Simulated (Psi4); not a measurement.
# MP2/cc-pVTZ (density fitting, density fitting for correlation, sweep point 3) run of Si2H6O (disiloxane)

Aim: the vertical ionisation energy of Si2H6O (disiloxane) at MP2/cc-pVTZ (density fitting, density fitting for correlation, sweep point 3), from 2 runs. 

The calculation is run with Psi4 1.11.

**1. The structure to begin with**

Si2H6O has 9 atoms, charge 0, and is taken as a singlet. As SMILES, `[SiH3]O[SiH3]`. The coordinates come from a PBE0-D4/def2-TZVP relaxation.

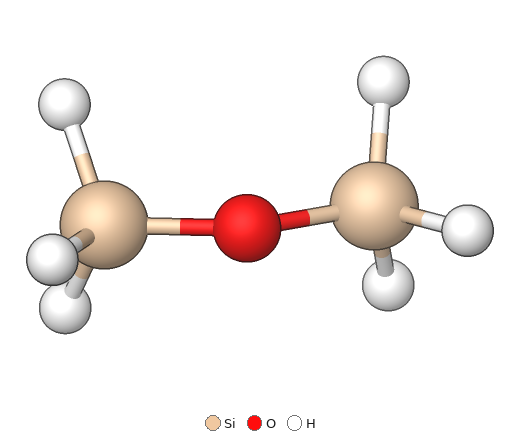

Viewed from a chosen angle; silicon light orange, oxygen red, hydrogen white.

**2. A single-point energy at MP2/cc-pVTZ (density fitting, density fitting for correlation, sweep point 3)**

Contents of input.inp:

```
memory 1600 mb

molecule {
  0 1
  Si    -0.710290     1.052660    -0.919520
  O      0.425550     0.090990    -0.245380
  Si     0.775570    -1.038810     0.881750
  H     -1.787270     0.226580    -1.525660
  H     -0.060640     1.872420    -1.970220
  H     -1.306170     1.942760     0.111330
  H      2.224270    -1.343130     0.800010
  H     -0.009310    -2.275600     0.628780
  H      0.448290    -0.527870     2.238910
  units angstrom
  symmetry c1
}

set {
  puream true
  scf_type df
  num_frozen_docc 11
}

energy_value = energy("mp2/cc-pVTZ")
```

Run with:

```sh
$ psi4 input.inp input.out -n 1
```

input.out:

```text
[...]
  Running in c1 symmetry.
[...]
  Nuclear repulsion =  159.419028914662164
[...]
  Multiplicity = 1
[...]
  Nalpha       = 21
  Nbeta        = 21
[...]
    Number of basis functions: 182
[...]
   @DF-RHF iter   1:  -656.26176270070891   -7.44861e-01   2.53512e-03 DIIS/ADIIS
[...]
   @DF-RHF iter  10:  -656.36388042686906   -7.16227e-12   2.89332e-09 DIIS
[...]
    Orbital Energies [Eh]
    ---------------------
    Doubly Occupied:
       1A    -68.802597     2A    -68.802596     3A    -20.557127
       4A     -6.146677     5A     -6.146670     6A     -4.253678
       7A     -4.253673     8A     -4.253013     9A     -4.253003
      10A     -4.253001    11A     -4.252996    12A     -1.341005
      13A     -0.793894    14A     -0.682501    15A     -0.595341
      16A     -0.587766    17A     -0.587056    18A     -0.485730
      19A     -0.485177    20A     -0.453341    21A     -0.450056
[...]
  @DF-RHF Final Energy:  -656.36388042686906
   => Energetics <=
    Nuclear Repulsion Energy =            159.4190289146621637
    One-Electron Energy =               -1226.6920262791200003
    Two-Electron Energy =                 410.9091169375886921
    Total Energy =                       -656.3638804268690592
[...]
 Multipole Moments:
 ------------------------------------------------------------------------------------
     Multipole            Electronic (a.u.)      Nuclear  (a.u.)        Total (a.u.)
 ------------------------------------------------------------------------------------
 L = 1.  Multiply by 2.5417464519 to convert [e a0] to [Debye]
 Dipole X            :          0.9368615           -1.0486308           -0.1117694
 Dipole Y            :          0.2001616           -0.2239048           -0.0237432
 Dipole Z            :         -0.5404342            0.6050292            0.0645950
 Magnitude           :                                                    0.1312579
[...]
```

Wall time 6.6 s (1 thread of Intel Xeon at 2.70GHz, shared host); peak memory 0.41 GiB.

**3. The doublet cation at the same level**

Contents of input.inp:

```
memory 1.6 GB

molecule molecule1 {
  1 2
  Si    -0.710290     1.052660    -0.919520
  O      0.425550     0.090990    -0.245380
  Si     0.775570    -1.038810     0.881750
  H     -1.787270     0.226580    -1.525660
  H     -0.060640     1.872420    -1.970220
  H     -1.306170     1.942760     0.111330
  H      2.224270    -1.343130     0.800010
  H     -0.009310    -2.275600     0.628780
  H      0.448290    -0.527870     2.238910
  symmetry c1
}

set basis cc-pVTZ
set reference uhf
set puream true
set scf_type df
set num_frozen_docc 11
set maxiter 100

result, w = energy('mp2', return_wfn=True)
```

Run with:

```sh
$ psi4 -n 1 input.inp input.out
```

input.out:

```text
[...]
  Running in c1 symmetry.
[...]
  Nuclear repulsion =  159.419028914662164
[...]
  Multiplicity = 2
[...]
  Nalpha       = 21
  Nbeta        = 20
[...]
    Number of basis functions: 182
[...]
   @DF-UHF iter   1:  -655.84196433199270   -3.25063e-01   2.18405e-03 ADIIS/DIIS
[...]
   @DF-UHF iter  22:  -655.97397785178839   -2.61480e-11   9.54410e-09 DIIS
[...]
   @S^2 Observed:                7.715898135E-01
[...]
    Orbital Energies [Eh]
    ---------------------
    Alpha Occupied:
       1A    -69.023597     2A    -69.023596     3A    -20.971354
       4A     -6.372037     5A     -6.372029     6A     -4.479925
       7A     -4.479920     8A     -4.476817     9A     -4.476811
      10A     -4.476646    11A     -4.476635    12A     -1.760146
      13A     -1.122379    14A     -1.030194    15A     -0.966029
      16A     -0.885279    17A     -0.851468    18A     -0.704868
      19A     -0.698099    20A     -0.688307    21A     -0.678411
    Alpha Virtual:
      22A     -0.092594    23A     -0.031876    24A     -0.020911
      25A     -0.013535    26A     -0.010664    27A      0.001020
[...]
  @DF-UHF Final Energy:  -655.97397785178839
   => Energetics <=
    Nuclear Repulsion Energy =            159.4190289146621637
    One-Electron Energy =               -1216.0822492046740990
    Two-Electron Energy =                 400.6892424382234594
    Total Energy =                       -655.9739778517883906
  UHF NO Occupations:
  HONO-2 :   19  A 1.9983571
  HONO-1 :   20  A 1.9939660
[...]
 Multipole Moments:
 ------------------------------------------------------------------------------------
     Multipole            Electronic (a.u.)      Nuclear  (a.u.)        Total (a.u.)
 ------------------------------------------------------------------------------------
 L = 1.  Multiply by 2.5417464519 to convert [e a0] to [Debye]
 Dipole X            :          0.8638673           -1.0486308           -0.1847635
 Dipole Y            :          0.1690788           -0.2239048           -0.0548260
 Dipole Z            :         -0.5162691            0.6050292            0.0887601
 Magnitude           :                                                    0.2121834
[...]
```

Run time: 9.3 s. Hardware: 1 thread of Intel Xeon at 2.70GHz, shared host; peak memory 0.41 GiB.

**4. Outcome**

At MP2/cc-pVTZ (density fitting, density fitting for correlation, sweep point 3), 11 core orbitals frozen:

```
                                                                  quantity          value
                                              singlet Si2H6O: total energy  -656.85446 Eh
                       singlet Si2H6O: HOMO energy (Hartree–Fock orbitals)      -12.25 eV
                       singlet Si2H6O: LUMO energy (Hartree–Fock orbitals)        3.17 eV
                     singlet Si2H6O: HOMO–LUMO gap (Hartree–Fock orbitals)       15.41 eV
              singlet Si2H6O: correlation energy (11 core orbitals frozen)     -490.6 mEh
                                              doublet cation: total energy  -656.41139 Eh
doublet cation: HOMO energy (Hartree–Fock orbitals) (highest over α and β)      -18.14 eV
 doublet cation: LUMO energy (Hartree–Fock orbitals) (lowest over α and β)       -8.32 eV
              doublet cation: correlation energy (11 core orbitals frozen)     -437.4 mEh
                         doublet cation: ⟨S²⟩ of the reference determinant          0.772
                        vertical ionisation energy (to the doublet cation)      12.056 eV
```

**Reading.** The vertical ionisation energy comes to 12.06 eV (278 kcal/mol).
